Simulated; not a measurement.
# Scatterers in a linear Cu chain, part 6 of 6

Aim: how strongly do single defects scatter electrons in this chain?

DFT LDA, plane waves, PAW; relaxation of a chain's period (the session's first sound run).

So far, conductance of the junction (G₀): step 5 (transmission between the leads, 13 atoms, spin none) 0.658; step 8 (transmission, 13 atoms, spin collinear) 0.994.

### Step 11. Transmission between the leads, 14 atoms, spin collinear

This step: DFT LDA, plane waves, PAW; transmission of a junction in a chain.

The transmission is computed for this geometry in the same way.

Input file input.yaml:

```yaml
crystal:
  lattice:
    - [7.5, 0.0, 0.0]
    - [0.0, 7.5, 0.0]
    - [0.0, 0.0, 30.1943090836]
  atoms:
    - { symbol: Cu, position: [0.5, 0.5, 0.0] }
    - { symbol: Cu, position: [0.5, 0.5, 0.073351849] }
    - { symbol: Cu, position: [0.5, 0.5, 0.146703697] }
    - { symbol: Cu, position: [0.5, 0.5, 0.220055546] }
    - { symbol: Cu, position: [0.5, 0.5, 0.2942837906] }
    - { symbol: Cu, position: [0.5, 0.5, 0.3690549278] }
    - { symbol: Cu, position: [0.5, 0.5, 0.4435463289], spin: 0.28 }
    - { symbol: Cu, position: [0.5, 0.5, 0.5564149974], spin: 0.28 }
    - { symbol: Cu, position: [0.5, 0.5, 0.6308894725] }
    - { symbol: Cu, position: [0.5, 0.5, 0.7057452144] }
    - { symbol: Cu, position: [0.5, 0.5, 0.779944454] }
    - { symbol: Cu, position: [0.5, 0.5, 0.853296303] }
    - { symbol: Cu, position: [0.5, 0.5, 0.926648151] }
    - { symbol: "N", position: [0.5, 0.5, 0.4999740086], spin: 0.77 }
magnetization:
  spin_polarized: true
kpoints:
  mp_grid: { grid: [1, 1, 4] }
scf:
  occupations: { method: fermi_dirac, width: 0.05 }
hamiltonian:
  xc: lda
output:
  transmission:
    e_range: [-2, 2]
    de: 0.035
    kmesh: [1, 1]
    reduced_basis: true
    leads: [[12, 0]]
  dos: { projected: true, e_range: [-4, 3] }
  write_potential: true
  write_density: true
  volumetric_format: npy
```

Started as:

```console
> dft run input.yaml --threads 4 --pin off --max-ram 8192MiB --backend cpu --events-out ev --progress --plain --runs-dir out
```

Numbers of over 12 decimals in the logs are rounded to 6 here.

Log:

```text
[...]
Crystal: 14 atoms, lattice volume = 1698.430 Å³
Basis set: ecut = 420 eV, 33221 PW (Γ)
Bands: 152, of which v1, the nominal top of the filled ones, is band 126 counted from 1 (125 counted from 0)
Symmetry: 8 space group operations
[...]
k-points: 3 of 4 (time reversal used)
[...]
Starting moments: Σ|m| = 1.33 μB on 3 of 14 sites
[...]
SCF iter   1: F=—  HF=-85571.637618 eV  |F-HF|=—  |Δ(HF+E_count)|=         —  Δρ=4.07e-2 (↑3.73e-2 ↓4.07e-2)  dr2=7.32e1  dr2_m=2.14e-1  M=0.828 μB ∫|m|=1.198 μB  β_m=0.30  ethr=3.10e-3  ⟨swp⟩=8.0  Hψ=3903  notcnv=0
[...]
SCF iter  30: F=-85562.503252 eV  HF=-85562.503252 eV  |F-HF|=4.26e-8  |Δ(HF+E_count)|=   5.06e-9  Δρ=1.10e-6 (↑9.00e-7 ↓1.10e-6)  dr2=5.31e-8  dr2_m=2.52e-9  M=1.944 μB ∫|m|=2.368 μB  ethr=3.97e-11  ⟨swp⟩=11.8  Hψ=3468  notcnv=0
SCF 1 converged in 30 iterations: F = -85562.503252 eV  dr2 = 5.31e-8
[...]
transmission: 76 of 456 steps passed
transmission: 114 of 456 steps passed
[...]
transmission: 456 of 456 steps passed
SCF converged after 30 iterations
Magnetization: 1.9440 μB (126.9720 up, 125.0280 down)
Absolute magnetization: 2.3774 μB (∫|ρ↑−ρ↓|, with the PAW one-centre terms)
[...]
Per-site moments (μB) at R_I (Å): [(-0.019941, 0.913608), (-0.021660, 0.913608), (-0.021759, 0.913608), (-0.020645, 0.913608), (-0.011109, 0.924524), (0.054065, 0.927802), (0.285363, 0.702815), (0.285311, 0.702981), (0.054198, 0.927591), (-0.011143, 0.924163), (-0.020657, 0.913608), (-0.021748, 0.913608), (-0.021661, 0.913608), (0.775781, 0.702815)]
Free energy (F): -85562.503252 eV
[...]
Internal energy: -85562.343797 eV  (E = F + TS)
E sigma→0 (E₀):  -85562.423525 eV
Entropy (-TS):   -0.159455 eV (-11.390 meV/atom)
Fermi energy:    -3.601820 eV
[...]
--- Band table (eV; the first three rows and the last of 6) ---
  k-point 0 ↑: bands = [... 122 lower, -3.7519, -3.7375, -3.7375, -3.6987, -3.6987, -3.6917, -2.9383, -2.4455, ... 22 higher]
  k-point 1 ↑: bands = [... 122 lower, -3.7739, -3.7739, -3.7514, -3.6813, -3.6813, -3.5816, -3.0512, -2.3255, ... 22 higher]
  k-point 2 ↑: bands = [... 122 lower, -3.8361, -3.8361, -3.7512, -3.6716, -3.6716, -3.4789, -3.1681, -2.2081, ... 22 higher]
  k-point 2 ↓: bands = [... 122 lower, -3.7666, -3.7325, -3.7325, -3.3642, -3.1338, -2.8183, -2.8183, -2.1139, ... 22 higher]
--- Transmission ---
  basis      : 497 plane waves across, 38 finite elements along
  points     : 1, standing for a mesh of 1 x 1
[...]
filled         : 55.4 meV over the level at which it is neutral
    channels       : 1.000000e0 up, 1.000000e0 down
[...]
junction   : crystal 0 to crystal 0, 0.41 to 28.39 Å
    transmission   : 5.234241e-1 up, 8.502718e-1 down
[...]
conductance    : 1.0033e14 S/m² at 300 K (1.0376e14 on every other energy)
[...]
resistance     : 2.4749e-3 Ω µm² beyond half of each lead's own
```

Elapsed: 1.8 min, on 4 threads of Intel Xeon 6975P-C (Granite Rapids), shared host; peak memory 4.3 GiB.

This step gave:

| Property | Result |
| --- | --- |
| energy at zero smearing | -85562.4235 eV |
| total moment | 1.944 μB |
| absolute moment | 2.377 μB |
| transmission at the energy nearest the Fermi level, spin up | 0.5234 |
| transmission at the energy nearest the Fermi level, spin down | 0.8503 |
| step of the lead's Hamiltonian | 16.7 meV |
| conductance of the junction | 0.7284 G₀ |

Transmission against energy, zero at the Fermi level:

| energy (eV) | spin up | spin down |
| --- | --- | --- |
| -2.000 | 0.586 | 0.995 |
| -1.790 | 0.625 | 0.846 |
| -1.685 | 1.04 | 0.807 |
| -1.615 | 0.979 | 0.767 |
| -1.405 | 0.567 | 0.338 |
| -1.195 | 1.00 | 0.447 |
| -0.985 | 2.14 | 1.50 |
| -0.915 | 2.04 | 1.53 |
| -0.810 | 1.76 | 1.45 |
| -0.600 | 1.52 | 1.10 |
| -0.390 | 1.98 | 1.04 |
| -0.250 | 2.69 | 1.02 |
| -0.215 | 2.56 | 1.01 |
| -0.075 | 2.54 | 0.892 |
| -0.005 | 0.523 | 0.850 |
| 0.205 | 0.395 | 0.695 |
| 0.415 | 0.317 | 0.557 |
| 0.590 | 0.278 | 0.472 |
| 0.800 | 0.246 | 0.400 |
| 1.010 | 0.223 | 0.350 |
| 1.185 | 0.209 | 0.319 |
| 1.395 | 0.194 | 0.290 |
| 1.605 | 0.181 | 0.267 |
| 1.815 | 0.169 | 0.247 |

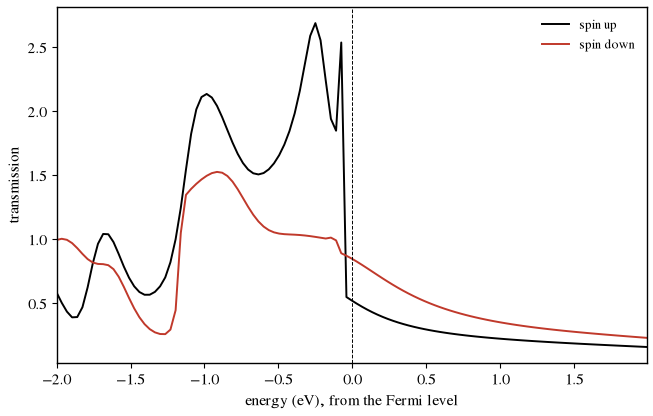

Transmission, plotted against energy.

The open channels of the lead by energy, zero at the Fermi level:

| energy (eV) | spin up | spin down |
| --- | --- | --- |
| -2.000 | 3 | 3 |
| -1.790 | 3 | 3 |
| -1.615 | 3 | 3 |
| -1.405 | 3 | 3 |
| -1.195 | 4 | 4 |
| -0.985 | 6 | 6 |
| -0.810 | 6 | 6 |
| -0.600 | 6 | 6 |
| -0.390 | 4 | 4 |
| -0.215 | 4 | 4 |
| -0.005 | 1 | 1 |
| 0.205 | 1 | 1 |
| 0.415 | 1 | 1 |
| 0.590 | 1 | 1 |
| 0.800 | 1 | 1 |
| 1.010 | 1 | 1 |
| 1.185 | 1 | 1 |
| 1.395 | 1 | 1 |
| 1.605 | 1 | 1 |
| 1.815 | 1 | 1 |

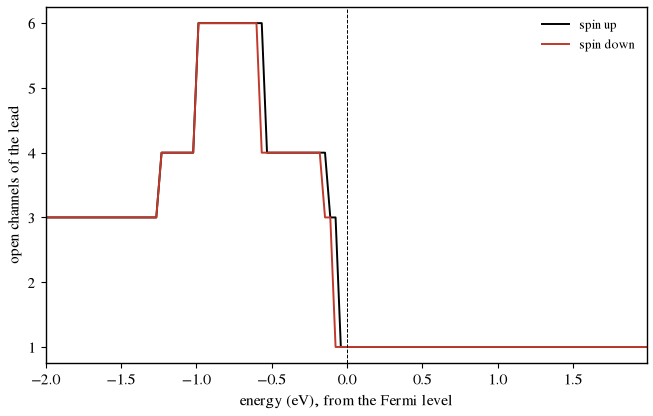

Open channels of the lead against energy.

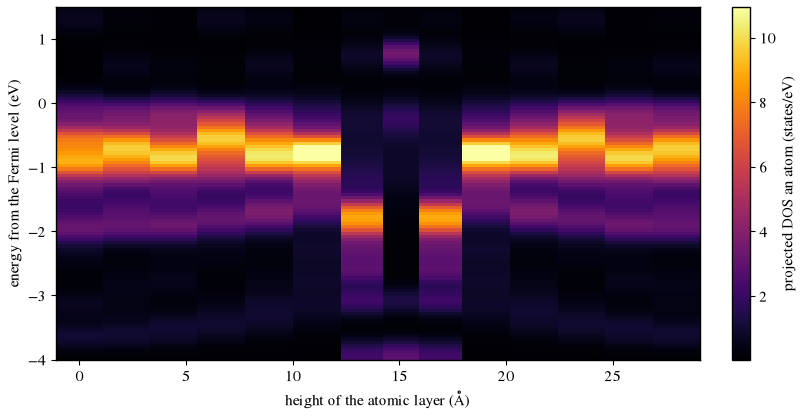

Projected DOS an atom over height of the atomic layer and energy from the Fermi level. Layers: Cu Cu Cu Cu Cu Cu Cu N Cu Cu Cu Cu Cu Cu (hydrogen named only where alone); broadened by a Gaussian of 0.15 eV, since few k-points sample the long cell.

Site moment by atom:

| atom | site moment (μB) |
| --- | --- |
| Cu1 | -0.020 |
| Cu2 | -0.022 |
| Cu3 | -0.022 |
| Cu4 | -0.021 |
| Cu5 | -0.011 |
| Cu6 | 0.054 |
| Cu7 | 0.285 |
| Cu8 | 0.285 |
| Cu9 | 0.054 |
| Cu10 | -0.011 |
| Cu11 | -0.021 |
| Cu12 | -0.022 |
| Cu13 | -0.022 |
| N14 | 0.776 |

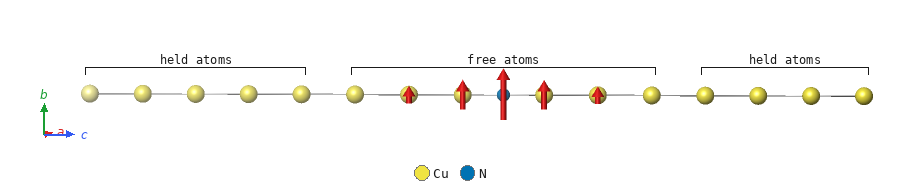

Site moment as arrows, the longest 0.776 μB. Up and down stand for the sign. Arrows give size and sign along the axis of quantisation, drawn up and down the page. Each arrow also spans its atom, so small moments look longer than they are. Some periodic images of atoms are drawn too.

The conductance is 0.728 G₀, with 1 spin-up and 1 spin-down channels open in the lead. The lead's Hamiltonian steps by 16.7 meV, which the program lets pass, though it counts in the error estimate. The largest term of the program's error estimate is 35 %.

### Step 12. A repeat with changed settings

This step: DFT LDA, plane waves, PAW; transmission of a junction in a chain; changed: kpoints.mp_grid.grid = [1, 1, 2].

System of this step: linear Cu chain, one Cu replaced by Te. The cell holds 13 atoms: 12 Cu and 1 Te. Its edges and angles: a = 7.500 Å, b = 7.500 Å, c = 28.901 Å, α = 90.0°, β = 90.0°, γ = 90.0°. Regions: held atoms, 7 atoms (7 Cu); free atoms, 6 atoms (5 Cu and 1 Te). Vacuum lies along a and b. The structure's axis is c.

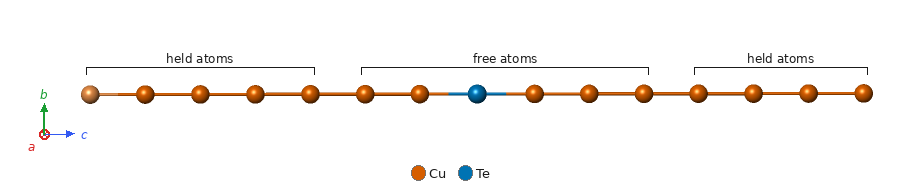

The cell of this step (copper orange, tellurium blue). Some periodic images of atoms are drawn too.

The atoms of the transmission run (one Cu replaced by Te) are kept and the input is varied, to see whether the result depends on it. The ELF is not written this time.

input.yaml, the sections that differ from step 11:

```yaml
crystal:
  lattice:
    - [7.5, 0.0, 0.0]
    - [0.0, 7.5, 0.0]
    - [0.0, 0.0, 28.9005090836]
  atoms:
    - { symbol: Cu, position: [0.5, 0.5, 2.0e-10] }
    - { symbol: Cu, position: [0.5, 0.5, 0.0766356187] }
    - { symbol: Cu, position: [0.5, 0.5, 0.1532712372] }
    - { symbol: Cu, position: [0.5, 0.5, 0.2299068557] }
    - { symbol: Cu, position: [0.5, 0.5, 0.3061245245] }
    - { symbol: Cu, position: [0.5, 0.5, 0.3820640071] }
    - { symbol: Te, position: [0.5, 0.5, 0.46203663] }
    - { symbol: Cu, position: [0.5, 0.5, 0.5420118509] }
    - { symbol: Cu, position: [0.5, 0.5, 0.6179503798] }
    - { symbol: Cu, position: [0.5, 0.5, 0.6941837277] }
    - { symbol: Cu, position: [0.5, 0.5, 0.7700931442] }
    - { symbol: Cu, position: [0.5, 0.5, 0.8467287627] }
    - { symbol: Cu, position: [0.5, 0.5, 0.9233643812] }
kpoints:
  mp_grid: { grid: [1, 1, 2] }
# scf, hamiltonian, output: as in step 11
# magnetization: removed
```

Log:

```text
[...]
Crystal: 13 atoms, lattice volume = 1625.654 Å³
Basis set: ecut = 420 eV, 31777 PW (Γ)
Bands: 147, of which v1, the nominal top of the filled ones, is band 122 counted from 1 (121 counted from 0)
Symmetry: 8 space group operations
[...]
k-points: 2
[...]
SCF iter   1: F=—  HF=-85464.412383 eV  |F-HF|=—  |Δ(HF+E_count)|=         —  Δρ=1.10e-2  dr2=5.77e0  ethr=1.77e-3  ⟨swp⟩=7.0  Hψ=1237  notcnv=0  defer=16
[...]
SCF iter  21: F=-85464.305502 eV  HF=-85464.305502 eV  |F-HF|=2.52e-8  |Δ(HF+E_count)|=   4.26e-8  Δρ=2.22e-6  dr2=9.38e-8  ethr=4.10e-11  ⟨swp⟩=11.5  Hψ=1135  notcnv=0
SCF 1 converged in 21 iterations: F = -85464.305502 eV  dr2 = 9.38e-8
[...]
transmission: 36 of 216 steps passed
transmission: 72 of 216 steps passed
[...]
transmission: 216 of 216 steps passed
[...]
SCF converged after 21 iterations
Free energy (F): -85464.305502 eV
[...]
Internal energy: -85464.075470 eV  (E = F + TS)
E sigma→0 (E₀):  -85464.190486 eV
Entropy (-TS):   -0.230032 eV (-17.695 meV/atom)
Fermi energy:    -3.446926 eV
[...]
--- Band table (eV) ---
  k-point 0: bands = [... 118 lower, -3.5752, -3.5752, -3.5210, -3.4738, -3.4738, -3.3198, -2.2377, -1.7431, ... 21 higher]
  k-point 1: bands = [... 118 lower, -3.6182, -3.6182, -3.6158, -3.4603, -3.4603, -2.9971, -2.6161, -1.3413, ... 21 higher]
--- Transmission ---
  basis      : 497 plane waves across, 36 finite elements along
  points     : 1, standing for a mesh of 1 x 1
[...]
filled         : 35.3 meV over the level at which it is neutral
    channels       : 1.000000e0 a spin
[...]
junction   : crystal 0 to crystal 0, 0.41 to 27.10 Å
    transmission   : 6.506884e-1 a spin
[...]
conductance    : 9.1840e13 S/m² at 300 K (9.1845e13 on every other energy)
[...]
resistance     : 4.7755e-3 Ω µm² beyond half of each lead's own
```

Run time: 33 s. Hardware: 4 threads; peak memory 2.4 GiB; 2 min of CPU time.

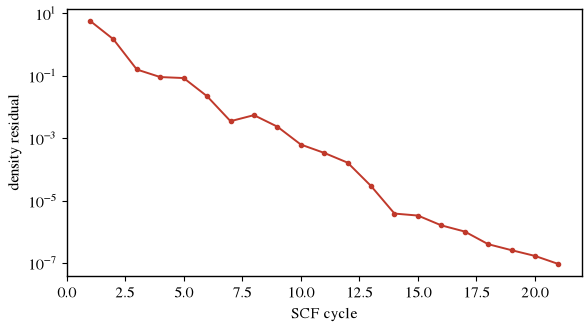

Residual by cycle in this run.

The run finished with changed settings (kpoints.mp_grid.grid = [1, 1, 2]); it serves as a test.

### Step 13. Summary of results

```
conductance of the perfect wire                     : 1.13 G₀
conductance, one Cu replaced by Te                  : 0.658 G₀
thermopower, one Cu replaced by Te                  : 14.6 μV/K
conductance, two Cu replaced by Re, 3 periods apart : 0.994 G₀
thermopower, two Cu replaced by Re, 3 periods apart : -0.0187 μV/K
conductance, N set into the chain                   : 0.728 G₀
```

In words: Summed over the computed window, 31 % of the lead's open channels pass the defect; the conductance at 300 K is 0.658 G₀. With one Cu replaced by Te, 55 % of the conductance of that run's own lead (1.20 G₀) is left. With two Cu replaced by Re, 3 periods apart, 62 % of the conductance of that run's own lead (1.60 G₀) is left, but 88 % of the perfect wire's own run (1.13 G₀): the two leads differ, so the share is not well defined. With N set into the chain, 67 % of the conductance of that run's own lead (1.08 G₀) is left. Transport is coherent and elastic here: the atoms are frozen, so scattering by vibrations plays no part. In 1 junction run the lead taken from the cell conducts 1.60 G₀ against 1.13 G₀ for the perfect chain's own run, a sign of another magnetic state or a shifted level there. Spin-orbit coupling is left out, which matters for the bands of heavy atoms. No search over magnetic orders was made; another may lie lower. In 1 run the program finds the step of the lead's Hamiltonian too large, so longer leads may change the transmission. One term of the program's error estimate for a conductance, of a junction or of the perfect wire, reaches 37 % in this session. Conductances of a perfect chain off the multiples of half a G0 come from band edges within the thermal window; the square box also splits pairs of bands that an isolated chain keeps degenerate, which moves such edges. The lead's cell of one atom keeps the chain straight and evenly spaced; a zigzag or dimerised form may lie lower.

[Logs are printed without paths, hosts, clocks, repeated set-up lines and the standing remarks that a program may print on its own settings, such as how far it seeks lower states.]

[Hosts, paths, dates, database ids (printed as entryN), source tags and the programs' standing remarks are cut or masked in the printed files.]
